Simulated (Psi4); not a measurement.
**Run report: AlBH₂OF₂, property calculation**

System: AlBH₂OF₂.
Method: M06-L/cc-pVDZ, RKS (Psi4 1.11).

The geometry comes from this level: PBE0-D4/def2-TZVP.

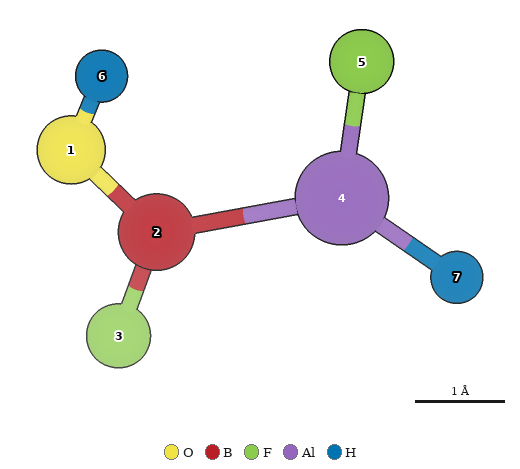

Fig. 1: The input geometry (ball-and-stick view, seen at a tilt; atoms are numbered from 1 in the order of the input). Sticks mark near contacts.

### Results in brief

| quantity | value |
| --- | --- |
| outcome | converged |
| total energy | −543.526766 hartree |
| basis functions | 84 |
| HOMO | −6.70 eV |
| LUMO | −2.30 eV |
| dipole moment | 0.55 D |
| hardware | 1 thread of Intel Xeon @ 2.60GHz (Ice Lake), 24 GiB of memory available, shared host |
| wall time | 33 s |
| peak memory | 1 GiB |

### The input (run.py)
```python
import psi4

psi4.set_memory(1600000000)
psi4.set_num_threads(1)
psi4.set_output_file('run.log', False)

geom = psi4.geometry("""
O      0.462300    -0.166500     1.769000
B      0.511800    -0.675600     0.519100
F      1.170800    -1.824800     0.394500
Al    -0.411500     0.301600    -1.162100
F     -1.152700     1.713100    -0.697800
H     -0.019900     0.662300     1.825000
H     -0.499600    -0.078200    -2.693300
symmetry c1
""")

psi4.set_options({
    'basis': 'cc-pVDZ',
    'puream': True,
    'scf_type': 'pk',
    'dft_radial_points': 99,
    'dft_spherical_points': 590,
})

energy_value, wavefunction = psi4.energy("m06-l", return_wfn=True)
psi4.oeprop(wavefunction, "DIPOLE", "QUADRUPOLE", "MULLIKEN_CHARGES", "LOWDIN_CHARGES", title="M06-L")
print(f'm06-l energy: {energy_value:.10f} Eh')
for k, v in sorted(psi4.core.scalar_variables().items()):
    print(f'{k:45s} {v:18.10f}')
```

Launched with:
```bash
python run.py
```

### What the program printed
```
h
    h
    h

    -----------------------------------------------------------------------

    Memory:     1.5 GiB
    Threads:    1
                ecpint, einsums, f̶o̶r̶t̶e̶, gauxc, gcp, g̶d̶m̶a̶, geometric, g̶p̶u̶_̶d̶f̶c̶c̶,
                i̶n̶t̶e̶g̶r̶a̶t̶o̶r̶x̶x̶, i̶p̶i̶, libefp, m̶d̶i̶, m̶p̶2̶d̶, m̶r̶c̶c̶, ooo,
                o̶p̶e̶n̶f̶e̶r̶m̶i̶o̶n̶p̶s̶i̶4̶, pcmsolver, p̶s̶i̶4̶f̶o̶c̶k̶c̶i̶, p̶s̶i̶x̶a̶s̶,
                p̶y̶e̶i̶n̶s̶u̶m̶s̶, r̶e̶s̶p̶, s̶i̶m̶i̶n̶t̶, s̶n̶s̶m̶p̶2̶,
                v̶2̶r̶d̶m̶_̶c̶a̶s̶s̶c̶f̶

   => Loading Basis Set <=

    Name: CC-PVDZ
    Role: ORBITAL
    Keyword: BASIS

         ---------------------------------------------------------
                                   SCF
                              RKS Reference
                        1 Threads,   1525 MiB Core
         ---------------------------------------------------------

  ==> Geometry <==

    Molecular point group: c1
    Full point group: C1

    Geometry (in Angstrom), charge = 0, multiplicity = 1:

       Center              X                  Y                   Z               Mass
    ------------   -----------------  -----------------  -----------------  -----------------
         O            0.443720770579    -0.129298665906     1.811369120630    15.994914619570
         B            0.493220770579    -0.638398665906     0.561469120630    11.009305360000
         F            1.152220770579    -1.787598665906     0.436869120630    18.998403162730
         AL          -0.430079229421     0.338801334094    -1.119730879370    26.981538530000
         F           -1.171279229421     1.750301334094    -0.655430879370    18.998403162730
         H           -0.038479229421     0.699501334094     1.867369120630     1.007825032230
         H           -0.518179229421    -0.040998665906    -2.650930879370     1.007825032230

  Running in c1 symmetry.

  Rotational constants: A =      0.24644  B =      0.07223  C =      0.05586 [cm^-1]
  Rotational constants: A =   7388.22733  B =   2165.32515  C =   1674.55284 [MHz]
  Nuclear repulsion =  190.104529715395870

  Charge       = 0
  Multiplicity = 1
  Electrons    = 46
  Nalpha       = 23
  Nbeta        = 23

  ==> Algorithm <==

  SCF Algorithm Type is PK.
  DIIS enabled.
  MOM disabled.
  Fractional occupation disabled.
  Guess Type is SAD.
  Energy threshold   = 1.00e-06
  Density threshold  = 1.00e-06
  Integral threshold = 1.00e-12

  ==> Primary Basis <==

  Basis Set: CC-PVDZ
    Blend: CC-PVDZ
    Number of shells: 38
    Number of basis functions: 84
    Number of Cartesian functions: 89
    Spherical Harmonics?: true
    Max angular momentum: 2

  ==> DFT Potential <==

   => LibXC <=

    Version 7.1.2

   => Composite Functional: M06-L <=

    M06-L Meta-GGA XC Functional

    Deriv               =              1
    GGA                 =           TRUE
    Meta                =           TRUE

    Exchange Hybrid     =          FALSE
    MP2 Hybrid          =          FALSE

   => Exchange Functionals <=

    1.0000   XC_MGGA_X_M06_L

   => Correlation Functionals <=

    1.0000   XC_MGGA_C_M06_L

   => LibXC Density Thresholds  <==

    XC_MGGA_C_M06_L:  1.00E-12
    XC_MGGA_X_M06_L:  1.00E-15

   => Molecular Quadrature <=

    Radial Scheme          =       TREUTLER
    Pruning Scheme         =           NONE
    Nuclear Scheme         =       TREUTLER

    Blocking Scheme        =         OCTREE
    BS radius alpha        =              1
    Pruning alpha          =              1
    Radial Points          =             99
    Spherical Points       =            590
    Total Points           =         391166
    Total Blocks           =           2885
    Max Points             =            256
    Max Functions          =             84
    Weights Tolerance      =       1.00E-15

  ==> Integral Setup <==

  Using in-core PK algorithm.
   Calculation information:
      Number of atoms:                   7
      Number of AO shells:              38
      Number of primitives:            148
      Number of atomic orbitals:        89
      Number of basis functions:        84

      Integral cutoff                 1.00e-12
      Number of threads:                 1

  Performing in-core PK
  Using 12748470 doubles for integral storage.
  We computed 242390 shell quartets total.
  Whereas there are 274911 unique shell quartets.

  ==> DiskJK: Disk-Based J/K Matrices <==

    J tasked:                  Yes
    K tasked:                   No
    wK tasked:                  No
    Memory [MiB]:              379
    Schwarz Cutoff:          1E-12

  Cached 33.3% of DFT collocation blocks in 0.584 [GiB].

  Minimum eigenvalue in the overlap matrix is 1.0741418881E-02.
  Reciprocal condition number of the overlap matrix is 2.4891568273E-03.
    Using symmetric orthogonalization.

  ==> Pre-Iterations <==

  SCF Guess: Superposition of Atomic Densities via on-the-fly atomic UHF (no occupation information).

   -------------------------
    Irrep   Nso     Nmo
   -------------------------
     A         84      84
   -------------------------
    Total      84      84
   -------------------------

  ==> Iterations <==

                        Total Energy        Delta E     RMS |[F,P]|

   @RKS iter SAD:  -542.69145381013163   -5.42691e+02   0.00000e+00
   @RKS iter   1:  -543.30482406282044   -6.13370e-01   9.37241e-03 DIIS/ADIIS
   @RKS iter   2:  -542.71193316259576    5.92891e-01   1.72313e-02 DIIS/ADIIS
   @RKS iter   3:  -543.51031191780294   -7.98379e-01   2.17418e-03 DIIS/ADIIS
   @RKS iter   4:  -543.52432637313927   -1.40145e-02   9.73173e-04 DIIS/ADIIS
   @RKS iter   5:  -543.52647319905225   -2.14683e-03   3.22877e-04 DIIS/ADIIS
   @RKS iter   6:  -543.52674290626760   -2.69707e-04   7.54458e-05 DIIS
   @RKS iter   7:  -543.52676415163046   -2.12454e-05   2.49462e-05 DIIS
   @RKS iter   8:  -543.52676542040001   -1.26877e-06   8.88802e-06 DIIS
   @RKS iter   9:  -543.52676565412594   -2.33726e-07   7.14030e-07 DIIS
  Energy and wave function converged.

  ==> Post-Iterations <==

   Electrons on quadrature grid:
      Ntotal   =   45.9999969321 ; deviation = -3.068e-06

    Orbital Energies [Eh]
    ---------------------

    Doubly Occupied:

       1A    -55.791500     2A    -24.507528     3A    -24.469872
       4A    -19.007698     5A     -6.713587     6A     -4.122971
       7A     -2.634643     8A     -2.628996     9A     -2.623930
      10A     -1.191004    11A     -1.125959    12A     -1.024030
      13A     -0.551074    14A     -0.476977    15A     -0.431559
      16A     -0.411450    17A     -0.398903    18A     -0.373970
      19A     -0.358158    20A     -0.355649    21A     -0.328781
      22A     -0.327087    23A     -0.246214

    Virtual:

      24A     -0.084543    25A      0.008858    26A      0.029854
      27A      0.033045    28A      0.057383    29A      0.136624
      30A      0.167025    31A      0.182481    32A      0.219547
      33A      0.244183    34A      0.271622    35A      0.305093
      36A      0.319068    37A      0.323031    38A      0.335210
      39A      0.343953    40A      0.379692    41A      0.465229
      42A      0.496115    43A      0.573345    44A      0.600536
      45A      0.620066    46A      0.800876    47A      0.822718
      48A      0.838921    49A      0.943190    50A      0.982678
      51A      0.985882    52A      1.061158    53A      1.169245
      54A      1.221437    55A      1.274997    56A      1.294332
      57A      1.320586    58A      1.351553    59A      1.358475
      60A      1.381486    61A      1.504340    62A      1.515547
      63A      1.617597    64A      1.668973    65A      1.907605
      66A      1.921007    67A      2.126031    68A      2.295804
      69A      2.358707    70A      2.800570    71A      2.918438
      72A      2.986951    73A      3.217766    74A      3.583029
      75A      3.593203    76A      3.604843    77A      3.607024
      78A      3.619565    79A      3.648237    80A      3.684492
      81A      3.701341    82A      3.749963    83A      3.931095
      84A      4.089006

    Final Occupation by Irrep:
              A
    DOCC [    23 ]
    NA   [    23 ]
    NB   [    23 ]

  @RKS Final Energy:  -543.52676565412594

   => Energetics <=

    Nuclear Repulsion Energy =            190.1045297153958700
    One-Electron Energy =               -1133.0390000359861915
    Two-Electron Energy =                 452.5455608344584562
    DFT Exchange-Correlation Energy =     -53.1378561679940162
    Empirical Dispersion Energy =           0.0000000000000000
    VV10 Nonlocal Energy =                  0.0000000000000000
    Total Energy =                       -543.5267656541259385

Computation Completed

Properties will be evaluated at   0.000000,   0.000000,   0.000000 [a0]

Properties computed using the SCF density matrix

 Multipole Moments:

 ------------------------------------------------------------------------------------
     Multipole            Electronic (a.u.)      Nuclear  (a.u.)        Total (a.u.)
 ------------------------------------------------------------------------------------

 L = 1.  Multiply by 2.5417464519 to convert [e a0] to [Debye]
 Dipole X            :          0.4568943           -0.5732381           -0.1163438
 Dipole Y            :         -0.7677524            0.9464908            0.1787384
 Dipole Z            :         -0.0216560           -0.0166682           -0.0383242
 Magnitude           :                                                    0.2166842

 ------------------------------------------------------------------------------------

	total time  =         32 seconds =       0.53 minutes

Properties will be evaluated at   0.000000,   0.000000,   0.000000 [a0]

Properties computed using the M06-L density matrix

 Multipole Moments:

 ------------------------------------------------------------------------------------
     Multipole            Electronic (a.u.)      Nuclear  (a.u.)        Total (a.u.)
 ------------------------------------------------------------------------------------

 L = 1.  Multiply by 2.5417464519 to convert [e a0] to [Debye]
 Dipole X            :          0.4568943           -0.5732381           -0.1163438
 Dipole Y            :         -0.7677524            0.9464908            0.1787384
 Dipole Z            :         -0.0216560           -0.0166682           -0.0383242
 Magnitude           :                                                    0.2166842

 L = 2.  Multiply by 1.3450342976 to convert [e a0^2] to [Debye ang]
 Quadrupole XX       :       -131.0498170          106.2805476          -24.7692693
 Quadrupole XY       :        150.3606926         -146.1331746            4.2275179
 Quadrupole XZ       :        -98.1134089           95.7630655           -2.3503434
 Quadrupole YY       :       -244.1052831          216.0004581          -28.1048249
 Quadrupole YZ       :         89.9828292          -87.6198275            2.3630016
 Quadrupole ZZ       :       -241.4640531          215.0586913          -26.4053618
 Traceless XX        :         74.4899007          -72.8326847            1.6572160
 Traceless YY        :        -38.5655654           36.8872258           -1.6783396
 Traceless ZZ        :        -35.9243354           35.9454589            0.0211235

 ------------------------------------------------------------------------------------
  Mulliken Charges: (a.u.)
   Center  Symbol    Alpha    Beta     Spin     Total
       1     O     4.06533  4.06533  0.00000 -0.13066
       2     B     2.45123  2.45123  0.00000  0.09754
       3     F     4.57932  4.57932  0.00000 -0.15864
       4    AL     6.18969  6.18969  0.00000  0.62062
       5     F     4.71967  4.71967  0.00000 -0.43933
       6     H     0.40287  0.40287  0.00000  0.19426
       7     H     0.59190  0.59190  0.00000 -0.18379

   Total alpha = 23.00000, Total beta = 23.00000, Total charge = -0.00000

  Lowdin Charges: (a.u.)
   Center  Symbol    Alpha    Beta     Spin     Total
       1     O     3.91983  3.91983  0.00000  0.16034
       2     B     2.71052  2.71052  0.00000 -0.42104
       3     F     4.43359  4.43359  0.00000  0.13282
       4    AL     6.33765  6.33765  0.00000  0.32471
       5     F     4.58640  4.58640  0.00000 -0.17281
       6     H     0.45371  0.45371  0.00000  0.09258
       7     H     0.55830  0.55830  0.00000 -0.11660

  Total alpha = 23.00000, Total beta = 23.00000, Total charge = -0.00000
```

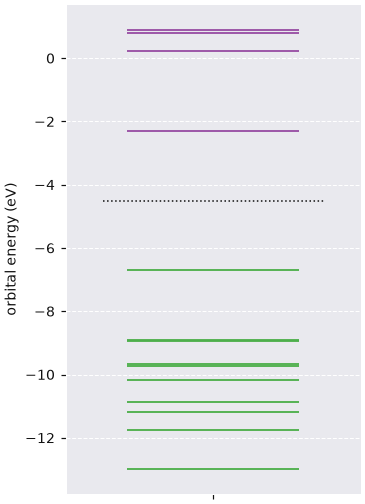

Fig. 2: Orbital energies near the frontier; the dotted line parts filled from empty levels, and levels within 0.02 eV of each other stand side by side. Highest filled −6.70 eV, lowest empty −2.30 eV, 4.40 eV apart.
